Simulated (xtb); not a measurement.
Frequency calculation, with input and output: CH$_{7}$BSSi (part 1 of 2)

- system: CH$_{7}$BSSi
- method: GFN2-xTB (xtb 6.7.1)

The geometry was optimised with GFN2-xTB.

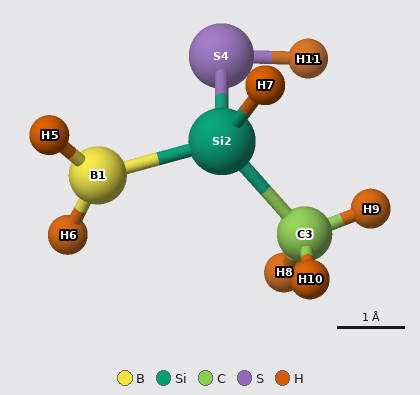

The input geometry (ball-and-stick view, seen at a tilt; atoms are numbered from 1 in the order of the input). Bond lengths as drawn: B–H 1.17 Å, B–Si 1.95 Å, C–H 1.09 Å, C–Si 1.91 Å, H–S 1.32 Å, H–Si 1.47 Å and S–Si 2.20 Å.

Input (start.xyz):
```
11

B     -0.676150     1.880601    -0.342322
Si     0.149274     0.124505    -0.538638
C      0.820897    -0.699605     1.048164
S     -1.516429    -1.142474    -1.205181
H     -0.665042     2.659178    -1.213747
H     -1.243768     2.183937     0.633749
H      1.173420    -0.111687    -1.572185
H      0.060652    -0.737986     1.824437
H      1.158361    -1.717203     0.869317
H      1.664697    -0.141078     1.442495
H     -0.925922    -2.298199    -0.946091
```

File detailed.inp:
```
$hess
   step=0.01
$end
```

Run as:
```bash
xtb start.xyz --hess --gfn 2 -I detailed.inp | tee out.txt
```

Log:
```
* xtb version 6.7.1
   ID    Z sym.   atoms
    1    5 B      1
    2   14 Si     2
    3    6 C      3
    4   16 S      4
    5    1 H      5-11

           -------------------------------------------------
          |                Calculation Setup                |
           -------------------------------------------------

          program call               : xtb start.xyz --hess --gfn 2 -I detailed.inp
          coordinate file            : start.xyz
          omp threads                :                     1

           -------------------------------------------------
          |                 G F N 2 - x T B                 |
           -------------------------------------------------

      * Hamiltonian:
        H0-scaling (s, p, d)           1.850000    2.230000    2.230000
        zeta-weighting                 0.500000
      * Dispersion:
        s8                             2.700000
        a1                             0.520000
        a2                             5.000000
        s9                             5.000000
      * Repulsion:
        kExp                           1.500000    1.000000
        rExp                           1.000000
      * Coulomb:
        alpha                          2.000000
        third order                    shell-resolved
        anisotropic                    true
        a3                             3.000000
        a5                             4.000000
        cn-shift                       1.200000
        cn-exp                         4.000000
        max-rad                        5.000000

          ...................................................
          :                      SETUP                      :
          :.................................................:
          :  # basis functions                  35          :
          :  # atomic orbitals                  33          :
          :  # shells                           17          :
          :  # electrons                        24          :
          :  max. iterations                   250          :
          :  Hamiltonian                  GFN2-xTB          :
          :  restarted?                      false          :
          :  GBSA solvation                  false          :
          :  PC potential                    false          :
          :  electronic temp.          300.0000000     K    :
          :  accuracy                    1.0000000          :
          :  -> integral cutoff          0.2500000E+02      :
          :  -> integral neglect         0.1000000E-07      :
          :  -> SCF convergence          0.1000000E-05 Eh   :
          :  -> wf. convergence          0.1000000E-03 e    :
          :  Broyden damping             0.4000000          :
          :  net charge                          0          :
          :  unpaired electrons                  0          :
          ...................................................

 iter      E             dE          RMSdq      gap      omega  full diag
   1    -11.8285532 -0.118286E+02  0.979E+00    3.40       0.0  T
   2    -12.0115963 -0.183043E+00  0.581E+00    0.82       1.0  T
   3    -12.0196752 -0.807890E-02  0.340E+00    2.24       1.0  T
   4    -12.0219346 -0.225938E-02  0.144E+00    1.47       1.0  T
   5    -12.0283735 -0.643886E-02  0.384E-01    2.00       1.0  T
   6    -12.0284948 -0.121310E-03  0.305E-01    1.84       1.0  T
   7    -12.0287328 -0.237964E-03  0.117E-01    1.84       1.0  T
   8    -12.0287275  0.524829E-05  0.478E-02    1.84       1.0  T
   9    -12.0287341 -0.661904E-05  0.152E-02    1.85       2.0  T
  10    -12.0287336  0.479255E-06  0.109E-02    1.86       2.8  T
  11    -12.0287342 -0.516621E-06  0.623E-03    1.85       4.8  T
  12    -12.0287343 -0.118669E-06  0.145E-03    1.85      20.8  T
  13    -12.0287343 -0.915959E-08  0.440E-04    1.85      68.6  T
  14    -12.0287343 -0.137971E-09  0.205E-04    1.85     146.8  T

   *** convergence criteria satisfied after 14 iterations ***

         #    Occupation            Energy/Eh            Energy/eV
      -------------------------------------------------------------
         1        2.0000           -0.7413209             -20.1724
       ...           ...                  ...                  ...
         6        2.0000           -0.4757151             -12.9449
         7        2.0000           -0.4731392             -12.8748
         8        2.0000           -0.4551182             -12.3844
         9        2.0000           -0.4238856             -11.5345
        10        2.0000           -0.4075068             -11.0888
        11        2.0000           -0.3939552             -10.7201
        12        2.0000           -0.3680851             -10.0161 (HOMO)
        13                         -0.2999418              -8.1618 (LUMO)
        14                         -0.1838886              -5.0039
        15                         -0.1692797              -4.6063
        16                         -0.1455378              -3.9603
        17                         -0.1297938              -3.5319
       ...                                ...                  ...
        33                          0.7157605              19.4768
      -------------------------------------------------------------
                  HL-Gap            0.0681432 Eh            1.8543 eV
             Fermi-level           -0.3340134 Eh           -9.0890 eV

 SCC (total)                   0 d,  0 h,  0 min,  0.006 sec
 SCC setup                      ...        0 min,  0.000 sec (  1.085%)
 Dispersion                     ...        0 min,  0.000 sec (  0.645%)
 classical contributions        ...        0 min,  0.000 sec (  0.233%)
 integral evaluation            ...        0 min,  0.001 sec ( 13.877%)
 iterations                     ...        0 min,  0.003 sec ( 54.545%)
 molecular gradient             ...        0 min,  0.002 sec ( 28.061%)
 printout                       ...        0 min,  0.000 sec (  1.207%)

         :::::::::::::::::::::::::::::::::::::::::::::::::::::
         ::                     SUMMARY                     ::
         :::::::::::::::::::::::::::::::::::::::::::::::::::::
         :: total energy             -11.908475565172 Eh    ::
         :: gradient norm              0.000018908448 Eh/a0 ::
         :: HOMO-LUMO gap              1.854271800745 eV    ::
         ::.................................................::
         :: SCC energy               -12.028721436085 Eh    ::
         :: -> isotropic ES            0.037264554649 Eh    ::
         :: -> anisotropic ES          0.001882003675 Eh    ::
         :: -> anisotropic XC          0.001356672963 Eh    ::
         :: -> dispersion             -0.006475482015 Eh    ::
         :: repulsion energy           0.120245870913 Eh    ::
         :: add. restraining           0.000000000000 Eh    ::
         :: total charge               0.000000000000 e     ::
         :::::::::::::::::::::::::::::::::::::::::::::::::::::

           -------------------------------------------------
          |                Numerical Hessian                |
           -------------------------------------------------
step length          :   0.01000
SCC accuracy         :   0.30000
Hessian scale factor :   1.00000
frozen atoms in %    :   0.00000    0
RMS gradient         :   0.00002
estimated CPU  time      0.00 min

writing file <hessian>.

 projected vibrational frequencies (cm⁻¹)
eigval :       -0.00    -0.00    -0.00     0.00     0.00     0.00
eigval :       70.17   106.57   122.74   130.24   162.74   190.93
eigval :      441.38   597.15   636.32   655.69   679.79   700.62
eigval :      730.48   768.30   817.74   834.97  1186.41  1369.83
eigval :     1481.84  1487.32  2173.10  2475.11  2652.76  2688.73
eigval :     3027.95  3030.34  3040.65
           -------------------------------------------------
          |                Property Printout                |
           -------------------------------------------------

    * Orbital Energies and Occupations

         #    Occupation            Energy/Eh            Energy/eV
      -------------------------------------------------------------
         1        2.0000           -0.7413207             -20.1724
         2        2.0000           -0.6736435             -18.3308
         3        2.0000           -0.5696038             -15.4997
         4        2.0000           -0.5070503             -13.7975
         5        2.0000           -0.4810811             -13.0909
         6        2.0000           -0.4757153             -12.9449
         7        2.0000           -0.4731395             -12.8748
         8        2.0000           -0.4551178             -12.3844
         9        2.0000           -0.4238855             -11.5345
        10        2.0000           -0.4075071             -11.0888
        11        2.0000           -0.3939547             -10.7201
        12        2.0000           -0.3680859             -10.0161 (HOMO)
        13                         -0.2999407              -8.1618 (LUMO)
        14                         -0.1838884              -5.0039
        15                         -0.1692792              -4.6063
        16                         -0.1455377              -3.9603
        17                         -0.1297932              -3.5319
        18                         -0.0598176              -1.6277
        19                         -0.0363673              -0.9896
        20                         -0.0317190              -0.8631
        21                          0.0039752               0.1082
        22                          0.0494889               1.3467
        23                          0.0546445               1.4870
       ...                                ...                  ...
        33                          0.7157610              19.4768
      -------------------------------------------------------------
                  HL-Gap            0.0681451 Eh            1.8543 eV
             Fermi-level           -0.3340133 Eh           -9.0890 eV

     #   Z          covCN         q      C6AA      α(0)
     1   5 B        2.819     0.183    18.503     7.186
     2  14 Si       3.598     0.449    99.400    19.151
     3   6 C        3.648    -0.204    24.919     7.172
     4  16 S        1.793    -0.450   161.120    21.365
     5   1 H        0.939    -0.082     4.958     3.481
     6   1 H        0.939    -0.072     4.676     3.381
     7   1 H        0.915    -0.080     4.926     3.472
     8   1 H        0.925     0.040     2.454     2.450
     9   1 H        0.925     0.036     2.508     2.477
    10   1 H        0.925     0.021     2.719     2.578
    11   1 H        0.923     0.161     1.322     1.798

 Mol. C6AA /au·bohr⁶  :       1964.661367
 Mol. C8AA /au·bohr⁸  :      72670.078268
 Mol. α(0) /au        :         74.509802

Wiberg/Mayer (AO) data.
largest (>0.10) Wiberg bond orders for each atom
```

Time and hardware: the xtb run behind this (11 atoms in its input) needed 0.32 s on one thread of Intel Xeon Platinum 8488C (Sapphire Rapids). The host was shared with other jobs.
